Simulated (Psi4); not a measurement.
**ZnH2S (SMILES [SH][ZnH]) at TPSSh/def2-SVPD**

Aim: the energy change on altering one bond length of ZnH2S at TPSSh/def2-SVPD, from 2 runs. 

Program for the calculation: Psi4 1.11.

8 further runs of the same task are left out: 8 that didn't finish.

## (1) The molecule

ZnH2S has 4 atoms, charge 0, and is taken as a singlet. SMILES: `[SH][ZnH]`. The coordinates come from a PBE0-D4/def2-TZVP relaxation.

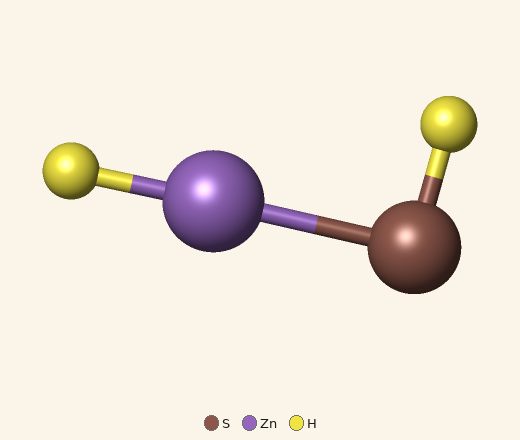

The structure, seen from a chosen angle (sulfur brown, zinc purple, hydrogen yellow).

## (2) A single-point energy at TPSSh/def2-SVPD

Input file h2szn.xyz:

```xyz
4
H2SZn
S     -0.078900    -1.468800     0.308900
Zn    -0.340600     0.563600    -0.412000
H      1.019100    -1.144800     1.014800
H     -0.544000     1.989700    -0.932000
```

Input file run_ase.py:

```python
import numpy as np
from ase.calculators.psi4 import Psi4
from ase.io import read

mol = read('h2szn.xyz')
calc = Psi4(atoms=mol, method='tpssh', basis='def2-SVPD', memory='1600MB', num_threads=1, charge=0, multiplicity=1, label='calc')
calc.psi4.set_options({'puream': True, 'e_convergence': 1e-09, 'd_convergence': 1e-08, 'scf_type': 'pk', 'dft_radial_points': 99, 'dft_spherical_points': 590})
mol.calc = calc

print(f'energy: {mol.get_potential_energy():.6f} eV')
```

Started as:

```sh
$ python run_ase.py
```

calc.dat:

```text
[...]
  Running in c1 symmetry.
[...]
  Nuclear repulsion =  142.095423397172056
[...]
  Multiplicity = 1
[...]
  Nalpha       = 24
  Nbeta        = 24
[...]
    Number of basis functions: 77
[...]
   @RKS iter   1: -2176.35042191737466   -9.41099e-01   3.05612e-02 DIIS/ADIIS
[...]
   @RKS iter  13: -2178.45030693561876   -4.09273e-12   1.24061e-09 DIIS
[...]
    Orbital Energies [Eh]
    ---------------------
    Doubly Occupied:
       1A   -347.062405     2A    -88.696598     3A    -42.098597
       4A    -37.063570     5A    -37.062954     6A    -37.061958
       7A     -7.860908     8A     -5.816999     9A     -5.813326
      10A     -5.809026    11A     -4.804118    12A     -3.194065
      13A     -3.192359    14A     -3.191199    15A     -0.694740
      16A     -0.498229    17A     -0.485011    18A     -0.482495
      19A     -0.481543    20A     -0.481443    21A     -0.385050
      22A     -0.333714    23A     -0.286451    24A     -0.247679
[...]
  @RKS Final Energy: -2178.45030693561876
   => Energetics <=
    Nuclear Repulsion Energy =            142.0954233971720555
    One-Electron Energy =               -3315.1700280179966285
    Two-Electron Energy =                1082.6286114359804742
    DFT Exchange-Correlation Energy =     -88.0043137507747701
    Empirical Dispersion Energy =           0.0000000000000000
    VV10 Nonlocal Energy =                  0.0000000000000000
    Total Energy =                      -2178.4503069356187552
[...]
 Multipole Moments:
 ------------------------------------------------------------------------------------
     Multipole            Electronic (a.u.)      Nuclear  (a.u.)        Total (a.u.)
 ------------------------------------------------------------------------------------
 L = 1.  Multiply by 2.5417464519 to convert [e a0] to [Debye]
 Dipole X            :         -1.1083781            1.2672240            0.1588458
 Dipole Y            :          1.9814488           -1.5254822            0.4559666
 Dipole Z            :         -1.3174460            1.3123578           -0.0050881
 Magnitude           :                                                    0.4828700
[...]
```

Standard output:

```text
energy: -59278.652237 eV
```

It took 41 s on 1 thread of Intel Xeon Platinum 8259CL at 2.50GHz (Skylake/Cascade Lake), shared host; peak memory 0.83 GiB.

## (3) The distorted shape: energy and gradient at TPSSh/def2-SVPD

Input file h2szn.dat:

```
memory 1.6 GB

molecule {
  0 1
  S     -1.80903482    -3.26544674    -0.48342974
  Zn    -2.30357615     0.57523263    -1.84573330
  H      1.92581989    -2.16335847     1.91769407
  H     -2.68794644     3.27017106    -2.82839089
  units bohr
  symmetry c1
}

set globals {
  puream true
  e_convergence 1e-09
  d_convergence 1e-08
  scf_type pk
  dft_radial_points 99
  dft_spherical_points 590
}

e_tot, wfn = gradient("tpssh/def2-SVPD", return_wfn=True)
oeprop(wfn, "QUADRUPOLE", "LOWDIN_CHARGES", "WIBERG_LOWDIN_INDICES")
```

Started as:

```sh
$ psi4 h2szn.dat h2szn.out -n 1
```

h2szn.out (excerpt; [...] marks lines left out):

```text
[...]
  Running in c1 symmetry.
[...]
  Nuclear repulsion =  137.966005012452086
[...]
  Multiplicity = 1
[...]
  Nalpha       = 24
  Nbeta        = 24
[...]
    Number of basis functions: 77
[...]
   @RKS iter   1: -2175.93426345134185   -7.70045e-01   3.11652e-02 ADIIS/DIIS
[...]
   @RKS iter  13: -2178.32283521441241   -2.50111e-11   7.73538e-09 DIIS
[...]
  @RKS Final Energy: -2178.32283521441241
   => Energetics <=
    Nuclear Repulsion Energy =            137.9660050124520865
    One-Electron Energy =               -3306.6604200906003825
    Two-Electron Energy =                1078.2253766240953610
    DFT Exchange-Correlation Energy =     -87.8537967603590602
    Empirical Dispersion Energy =           0.0000000000000000
    VV10 Nonlocal Energy =                  0.0000000000000000
    Total Energy =                      -2178.3228352144119526
[...]
  -Total Gradient:
     Atom            X                  Y                   Z
    ------   -----------------  -----------------  -----------------
       1       -0.043277917781    -0.004766957170    -0.029919224000
       2       -0.002194997518    -0.007492375539     0.000380181000
       3        0.045302152562     0.010770188104     0.029805109544
       4        0.000173902499     0.001480630357    -0.000261575568
[...]
 Multipole Moments:
 ------------------------------------------------------------------------------------
     Multipole            Electronic (a.u.)      Nuclear  (a.u.)        Total (a.u.)
 ------------------------------------------------------------------------------------
 L = 1.  Multiply by 2.5417464519 to convert [e a0] to [Debye]
 Dipole X            :         -2.0279648            2.1070721            0.0791073
 Dipole Y            :          1.7038084           -1.2776581            0.4261503
 Dipole Z            :         -1.9069976            1.8522930           -0.0547046
 Magnitude           :                                                    0.4368692
 L = 2.  Multiply by 1.3450342976 to convert [e a0^2] to [Debye ang]
 Quadrupole XX       :        -39.1122742           19.1610975          -19.9511767
 Quadrupole XY       :         28.8850176          -28.0013265            0.8836911
[...]
```

It took 50 s on 1 thread of Intel Xeon Platinum 8259CL at 2.50GHz (Skylake/Cascade Lake), shared host; peak memory 0.78 GiB.

## (4) Outcome

At TPSSh/def2-SVPD:

```
                                                         quantity           value
                                        first shape: total energy  -2178.45031 Eh
                                       first shape: dipole moment          1.23 D
                                         first shape: HOMO energy        -6.74 eV
                                         first shape: LUMO energy        -1.05 eV
                                       first shape: HOMO–LUMO gap         5.69 eV
                                    distorted shape: total energy  -2178.32284 Eh
                                   distorted shape: dipole moment          1.11 D
                                     distorted shape: HOMO energy        -6.81 eV
                                     distorted shape: LUMO energy        -4.88 eV
                                   distorted shape: HOMO–LUMO gap         1.93 eV
                        distorted shape: largest force on an atom      2.843 eV/Å
energy change with the S1–H3 bond stretched from 1.345 to 2.421 Å        3.469 eV
```

In words: One bond (distorted shape) is far stretched, which a spin-restricted single reference describes badly; a broken-symmetry solution may lie lower. With the S1–H3 bond stretched from 1.345 to 2.421 Å the energy rises by 3.47 eV (335 kJ/mol). The first shape isn't relaxed at this level, so the change isn't measured from a minimum. A restricted reference can't describe the breaking bond well at this length.
